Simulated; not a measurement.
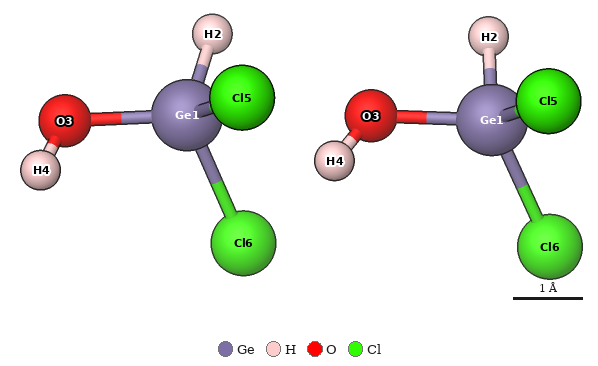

Two geometries of GeH₂OCl₂, drawn at one scale. One is the start of a relaxation, the other its converged end. The picture is a ball-and-stick view, seen from a free direction.

Level of theory: RKS BLYP/def2-SVPD. (no spin polarisation; force threshold 0.03 eV/Å; at most 50 steps)

**Which of the two is the end point?**

The left one is the relaxed one. The run was meant to prepare an end point of a later path (reaction) calculation, from a guessed geometry; whether the relaxed structure still is that end point isn't judged here. After 6 geometry steps the energy has fallen by 6.27 kcal/mol. Largest force component: 1 eV/Å at the start, 0.0018 eV/Å at the end. The largest move after the best rigid fit is that of H2, 0.34 Å. By element the largest moves are H 0.34 Å, O 0.14 Å, Cl 0.13 Å, Ge 0.12 Å. Some distances before and after: Ge1–O3 1.773 → 1.793 Å, Ge1–Cl5 2.196 → 2.202 Å, Ge1–H2 1.532 → 1.536 Å. Bond angles that change, for instance: H2–Ge1–O3 85.6° → 107.0°, H2–Ge1–Cl5 117.5° → 111.1°, Ge1–O3–H4 121.0° → 114.6°.

Timing: the BLYP/def2-SVPD relaxation behind this (6 atoms in its input) took 4.8 s of wall time on 4 threads of AMD EPYC 9R45 (Zen 5), with a peak memory of 0.22 GiB. Command: `dft run input.yaml --threads 4 --pin off --max-ram 5120MiB --backend cpu --events-out ev --progress --plain --runs-dir out`. The host was shared, and the program was a development build.
